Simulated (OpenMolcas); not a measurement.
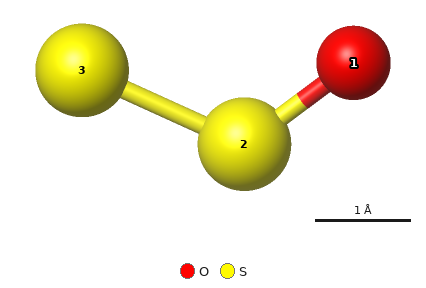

The structure as given in the input (ball-and-stick view, seen at a tilt; atoms are numbered from 1 in the order of the input). Bond lengths as drawn: O–S 1.45 Å and S–S 1.88 Å.

S2O: single-point calculation

The run: single-point calculation of S2O (Disulfur monoxide), multiplicity 3. Method and program: HF/STO-3G, UHF (OpenMolcas 26.06).

The geometry is that of the parent species in another charge or spin state. The geometry comes from this level: PBE0-D4/def2-TZVP.

Input
```
* OS2 Hartree-Fock

&GATEWAY
  BASLIB = $CurrDir
  BASISSET
  O.STO-3G....
  O1 0.451630 1.204020 0.493170 angstrom
  End of Basis
  BASISSET
  S.STO-3G....
  S2 0.529120 -0.205510 0.148940 angstrom
  S3 -0.980740 -0.998510 -0.642110 angstrom
  End of Basis

&SEWARD

&SCF
  UHF
  SPIN = 3
  THRESHOLDS = 1e-10 1e-07 1e-07 1e-05
  PRORBITALS = 1 1
```

Launched with:
```bash
export MOLCAS_MEM=1860
pymolcas mol.inp > mol.log
```

Output
```
--- Start Module: gateway ---

                                              &GATEWAY

                       available to each process: 1.9 GB of memory, 1 thread

 Basis Set     1 Label: O.STO-3G....
 Basis set is read from library:.
 basistype.tbl is not found

 Basis Set     2 Label: S.STO-3G....
 Basis set is read from library:.
 basistype.tbl is not found

++    Symmetry information:
      ---------------------

                    Character Table for C1

                             E
                    a        1  x, y, xy, Rz, z, xz, Ry, yz, Rx, I
--

++    Basis set information:
      ----------------------

      Basis set label: O.STO-3G.........

      Electronic valence basis set:
      ------------------
      Associated Effective Charge   8.000000 au
      Associated Actual Charge      8.000000 au
      Nuclear Model: Point charge

      Shell  nPrim  nBasis  Cartesian Spherical Contaminant
         s       6       2        X
         p       3       1        X

      Basis set label: S.STO-3G.........

      Electronic valence basis set:
      ------------------
      Associated Effective Charge  16.000000 au
      Associated Actual Charge     16.000000 au
      Nuclear Model: Point charge

      Shell  nPrim  nBasis  Cartesian Spherical Contaminant
         s       9       3        X
         p       6       2        X
--

++    Molecular structure info:
      -------------------------

                    ************************************************
                    **** Cartesian Coordinates / bohr, angstrom ****
                    ************************************************

     Center  Label                x              y              z                     x              y              z
        1      O1               0.853457       2.275268       0.931956              0.451630       1.204020       0.493170
        2      S2               0.999892      -0.388358       0.281456              0.529120      -0.205510       0.148940
        3      S3              -1.853330      -1.886910      -1.213412             -0.980740      -0.998510      -0.642110

                    ***************************************
                    *    InterNuclear Distances / bohr    *
                    ***************************************

               1 O1            2 S2            3 S3
    1 O1       0.000000
    2 S2       2.745814        0.000000
    3 S3       5.408607        3.552628        0.000000

                    *******************************************
                    *    InterNuclear Distances / angstrom    *
                    *******************************************

               1 O1            2 S2            3 S3
    1 O1       0.000000
    2 S2       1.453022        0.000000
    3 S3       2.862112        1.879970        0.000000
--

            Nuclear Potential Energy            142.34172421 au

--- Stop Module: gateway /rc=_RC_ALL_IS_WELL_ ---

--- Start Module: seward ---

                                              &SEWARD

                       available to each process: 1.9 GB of memory, 1 thread

               SEWARD will generate:
                  Multipole Moment integrals up to order  2
                  Kinetic Energy integrals
                  Nuclear Attraction integrals (point charge)
                  One-Electron Hamiltonian integrals
                  Velocity integrals
                  Orbital angular momentum around ( -0.1706  -0.4548  -0.1863 )
                  Velocity quadrupole around ( -0.1706  -0.4548  -0.1863 )
                  Two-Electron Repulsion integrals

                   Integrals are discarded if absolute value <: 1.00E-14
                   Integral cutoff threshold is set to       <: 1.00E-16

            Nuclear Potential Energy            142.34172421 au

      Basis set specifications :
      Symmetry species         a
      Basis functions           23

--- Stop Module: seward /rc=_RC_ALL_IS_WELL_ ---

--- Start Module: scf ---

                                                &SCF

                       available to each process: 1.9 GB of memory, 1 thread

++    Input section:
      --------------

      Header of the integral files:

      Cartesian coordinates in angstrom:
      -----------------------------------------------------
      No.  Label        X            Y            Z
      -----------------------------------------------------
       1   O1         0.45163000   1.20402000   0.49317000
       2   S2         0.52912000  -0.20551000   0.14894000
       3   S3        -0.98074000  -0.99851000  -0.64211000
      -----------------------------------------------------
      Nuclear repulsion energy =  142.34172421
--

++    Orbital specifications:
      -----------------------

      Symmetry species               1
                                     a
      Frozen orbitals                0
      Start temperature = 0.500
      End temperature   = 0.010
      Temperature Factor= 0.460
      Deleted orbitals               0
      Total number of orbitals      23
      Number of basis functions     23
--

      Molecular charge                           0.000

++    Optimization specifications:
      ----------------------------

      SCF Algorithm: Conventional USCF
      D(i)-D(i-1) density differences are used
      Number of density matrices in core                 5
      Maximum number of NDDO SCF iterations            400
      Maximum number of HF SCF iterations              400
      Threshold for SCF energy change             1.00E-10
      Threshold for density matrix                1.00E-07
      Threshold for Fock matrix                   1.00E-07
      Threshold for linear dependence             1.00E-09
      Threshold at which DIIS is turned on        1.50E-01
      Maximum depth in the DIIS procedure                5
      Maximum depth in the BFGS Hessian update          30
      Threshold at which QNR/C2DIIS is turned on  7.50E-02
      Threshold for Norm(delta) (QNR/C2DIIS)      1.00E-05
      All orbitals punched on: UHFORB
--

      Input vectors read from INPORB
      Orbital file label: *Guess orbitals

++ Convergence information
                               UHF SCF        iterations: Energy and convergence statistics

Iter     Tot. SCF        One-elec.       Two-elec.     Energy      Max Dij or  Max Fij      DNorm      TNorm      AccCon     Time
         Energy          Energy          Energy        Change      Delta Norm                                                in Sec.
   1  -857.456264670 -1482.067013811   482.269024934   0.00E+00    8.43E-02*   4.82E-01*    1.10E+01   1.22E+02   None         0.
   2  -858.631003276 -1481.088510330   480.115782846  -1.17E+00*   2.08E-01*   1.46E-01*    3.24E+00   1.22E+02   EDIIS        0.
   3  -859.422252965 -1479.787941284   478.023964112  -7.91E-01*   4.89E-01*   2.35E-01*    2.80E+00   1.21E+02   EDIIS        0.
   4  -859.529548305 -1480.224910652   478.353638139  -1.07E-01*   3.24E-01*   2.86E-01*    2.56E+00   1.22E+02   EDIIS        0.
   5  -859.857058120 -1479.371498868   477.172716540  -3.28E-01*   4.72E-01*   1.59E-01*    1.88E+00   1.21E+02   EDIIS        0.
   6  -859.947086901 -1479.774190796   477.485379688  -9.00E-02*   4.54E-01*   1.94E-01*    1.56E+00   1.22E+02   EDIIS        0.
   7  -859.968633033 -1479.418533085   477.108175845  -2.15E-02*   2.08E-01*   9.66E-02*    1.32E+00   1.21E+02   EDIIS        0.
   8  -860.002371411 -1479.624973147   477.280877529  -3.37E-02*   1.96E-01*   3.69E-02*    4.50E-01   1.21E+02   EDIIS        0.
   9  -860.010861848 -1479.571603395   477.219017340  -8.49E-03*   1.54E-01*   3.40E-02*    3.74E-01   1.21E+02   EDIIS        0.

       Fermi aufbau procedure completed!
      nOcc(alpha)=   21
      nOcc(beta) =   19

  10  -860.019677515 -1479.646207767   477.284806045  -8.82E-03*   1.70E-01*   3.31E-02*    3.41E-01   1.21E+02   EDIIS        0.
  11  -860.027933298 -1479.630824820   477.261167314  -8.26E-03*   1.36E-01*   2.68E-02*    3.24E-01   1.21E+02   EDIIS        0.
  12  -860.034833658 -1479.662839557   477.286281692  -6.90E-03*   1.31E-01*   1.20E-02*    2.88E-01   1.21E+02   c2DIIS       0.
  13  -860.037361558 -1479.663094289   477.284008524  -2.53E-03*   1.11E-01*   1.52E-01*    2.69E-01   1.21E+02   c2DIIS       0.
  14  -860.044970098 -1479.676836249   477.290141944  -7.61E-03*   4.93E-02*   5.20E-02*    5.94E-01   1.22E+02   c2DIIS       0.
  15  -860.047316302 -1479.674079380   477.285038871  -2.35E-03*   4.34E-02*   6.96E-03*    1.36E-01   1.21E+02   QNRc2DIIS    0.
  16  -860.047741669 -1479.678723078   477.289257202  -4.25E-04*   1.12E-01*   5.84E-03*    7.35E-02   1.21E+02   QNRc2DIIS    0.
  17  -860.048227255 -1479.673868109   477.283916647  -4.86E-04*   1.12E-02*   1.34E-03*    1.87E-01   1.21E+02   QNRc2DIIS    0.
  18  -860.048246289 -1479.678504740   477.288534243  -1.90E-05*   4.56E-03*   4.38E-04*    2.06E-02   1.21E+02   QNRc2DIIS    0.
  19  -860.048248108 -1479.677515089   477.287542774  -1.82E-06*   2.45E-03*   1.89E-04*    7.85E-03   1.21E+02   QNRc2DIIS    0.
  20  -860.048248676 -1479.677514202   477.287541319  -5.68E-07*   1.13E-03*   1.03E-04*    4.29E-03   1.21E+02   QNRc2DIIS    0.
  21  -860.048248782 -1479.677406900   477.287433911  -1.06E-07*   2.45E-04*   1.77E-05*    1.95E-03   1.21E+02   QNRc2DIIS    0.
  22  -860.048248788 -1479.677455108   477.287482114  -5.71E-09*   5.64E-05*   5.74E-06*    4.43E-04   1.21E+02   QNRc2DIIS    0.
  23  -860.048248788 -1479.677452224   477.287479228  -5.09E-10*   3.15E-05*   3.18E-06*    1.09E-04   1.21E+02   QNRc2DIIS    0.
  24  -860.048248788 -1479.677451125   477.287478130  -1.20E-10*   9.21E-06    1.09E-06*    6.53E-05   1.21E+02   QNRc2DIIS    0.
  25  -860.048248788 -1479.677449448   477.287476453  -1.21E-11    3.77E-06    3.72E-07*    1.84E-05   1.21E+02   QNRc2DIIS    0.
  26  -860.048248788 -1479.677449521   477.287476525  -1.82E-12    1.01E-06    1.22E-07*    7.75E-06   1.21E+02   QNRc2DIIS    0.
  27  -860.048248788 -1479.677449544   477.287476548   1.14E-13*   3.23E-07    3.13E-08     2.26E-06   1.21E+02   QNRc2DIIS    0.
  28  -860.048248788 -1479.677449540   477.287476544  -1.14E-13    1.21E-07    1.14E-08     6.89E-07   1.21E+02   QNRc2DIIS    0.

       Convergence after  28 Iterations
--

 *****************************************************************************************************************************
 *                                             SCF/KS-DFT Program, Final results                                             *
 *                                                       Final Results                                                       *
 *****************************************************************************************************************************

::    Total SCF energy                               -860.0482487882
      One-electron energy                           -1479.6774495398
      Two-electron energy                             477.2874765443
      Nuclear repulsion energy                        142.3417242073
      Kinetic energy (interpolated)                   851.2450998969
      Virial theorem                                    1.0103414973
      Total spin, S(S+1)                                2.0067140831
      Total spin, S                                     1.0022363606
      Max non-diagonal density matrix element           0.0000000767
      Max non-diagonal Fock matrix element              0.0000000159

      All orbitals with orbital energies smaller than  E(LUMO)+0.5 are printed

++    Molecular orbitals:
      -------------------

      Title: UHF orbitals (alpha)

      Molecular orbitals for symmetry species 1: a

          Orbital            1         2         3         4         5         6         7         8         9        10
          Energy          -90.8431  -90.7298  -20.2760   -8.7483   -8.6508   -6.3814   -6.3781   -6.3753   -6.2985   -6.2789
          Occ. No.          1.0000    1.0000    1.0000    1.0000    1.0000    1.0000    1.0000    1.0000    1.0000    1.0000

          Orbital           11        12        13        14        15        16        17        18        19        20
          Energy           -6.2719   -1.3915   -1.0090   -0.7311   -0.6008   -0.5318   -0.5127   -0.3788   -0.3678   -0.3028
          Occ. No.          1.0000    1.0000    1.0000    1.0000    1.0000    1.0000    1.0000    1.0000    1.0000    1.0000

          Orbital           21        22        23
          Energy           -0.2139    0.3923    0.5750
          Occ. No.          1.0000    0.0000    0.0000

--

      All orbitals with orbital energies smaller than  E(LUMO)+0.5 are printed

++    Molecular orbitals:
      -------------------

      Title: UHF orbitals (beta)

      Molecular orbitals for symmetry species 1: a

          Orbital            1         2         3         4         5         6         7         8         9        10
          Energy          -90.8417  -90.7204  -20.2497   -8.7461   -8.6373   -6.3831   -6.3760   -6.3675   -6.2729   -6.2656
          Occ. No.          1.0000    1.0000    1.0000    1.0000    1.0000    1.0000    1.0000    1.0000    1.0000    1.0000

          Orbital           11        12        13        14        15        16        17        18        19        20
          Energy           -6.2475   -1.2796   -0.9285   -0.6451   -0.4928   -0.4486   -0.4141   -0.2832   -0.2305    0.1712
          Occ. No.          1.0000    1.0000    1.0000    1.0000    1.0000    1.0000    1.0000    1.0000    1.0000    0.0000

          Orbital           21        22        23
          Energy            0.3217    0.4266    0.6336
          Occ. No.          0.0000    0.0000    0.0000

--

++    Molecular charges:
      ------------------

      Mulliken charges per centre and basis function type
      ---------------------------------------------------

                            O1                      S2                      S3
                     alpha        beta       alpha        beta       alpha        beta
      1s           1.9768      1.9601      2.8938      2.8785      2.9788      2.9645
      2px          0.9712      0.8702      1.6602      1.6544      1.7202      1.3790
      2pz          0.9717      0.3015      1.9036      1.7655      1.9148      1.9012
      2py          0.6835      0.5568      1.4507      1.5189      1.8748      1.2495
      Total        4.6031      3.6886      7.9083      7.8173      8.4886      7.4941
      Total              8.2918                 15.7255                 15.9827

      Charge           -0.2918                  0.2745                  0.0173

      Total electronic charge=   40.000000

      Total            charge=   -0.000000
--

++    Molecular orbitals:
      -------------------

      Title: Natural orbitals

      Molecular orbitals for symmetry species 1: a

          Orbital            1         2         3         4         5         6         7         8         9        10
          Energy          -90.8424  -90.7251  -20.2619   -8.7472   -8.6436   -6.3819   -6.3728   -6.3758   -6.2728   -6.2752
          Occ. No.          2.0000    2.0000    2.0000    2.0000    2.0000    2.0000    2.0000    2.0000    2.0000    2.0000

          Orbital           11        12        13        14        15        16        17        18        19        20
          Energy           -6.2687   -1.1341   -0.7835   -0.4414   -0.5208   -0.3669   -0.2856   -0.8372   -0.6408   -0.0312
          Occ. No.          2.0000    2.0000    2.0000    2.0000    2.0000    2.0000    2.0000    1.9994    1.9972    1.0000

          Orbital           21        22        23
          Energy           -0.0925    0.5735    0.4368
          Occ. No.          1.0000    0.0028    0.0006

--

++    Molecular properties:
      ---------------------

      Charge (e):
                      =   -0.0000
      Dipole Moment (debye):
      Origin of the operator (angstrom)=   -0.0903   -0.2406   -0.0986
                   X= -3.2381E-01               Y= -6.4640E-01               Z= -2.9605E-01           Total=  7.8124E-01
      Quadrupole Moment (debye*angstrom):
      Origin of the operator (angstrom)=   -0.0903   -0.2406   -0.0986
                  XX= -2.6890E+01              XY= -1.4096E+00              XZ= -5.9622E-01              YY= -2.8178E+01
                  YZ= -1.0374E+00              ZZ= -2.6816E+01
      In traceless form (debye*angstrom)
                  XX=  6.0788E-01              XY= -2.1144E+00              XZ= -8.9433E-01              YY= -1.3255E+00
                  YZ= -1.5561E+00              ZZ=  7.1762E-01
--

--- Stop Module: scf /rc=_RC_ALL_IS_WELL_ ---

.##################.
.# Happy landing! #.
.##################.

    Timing: Wall=1.71 User=1.32 System=0.38
```

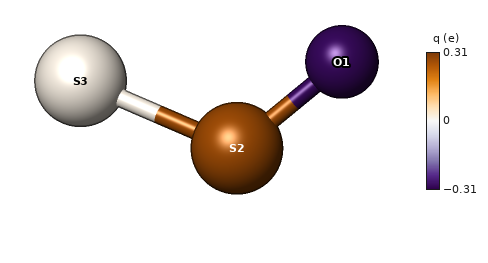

Mulliken charges, as the colour of each atom (ball-and-stick view, seen at a tilt; atoms are numbered from 1 in the order of the input). By element: O −0.29 and S +0.02 to +0.27 e.

Results in brief

```tsv
quantity	value
outcome	converged
total energy	−860.048249 hartree
basis functions	23
⟨S²⟩	2.007
dipole moment	0.78 debye
hardware	1 thread of Arm Neoverse V2, 24 GiB of memory available, shared host
wall time	1.9 s
peak memory	0.37 GiB
```

The record of the run, not the program, notes: the Hartree-Fock reference is not the lowest state of its kind.
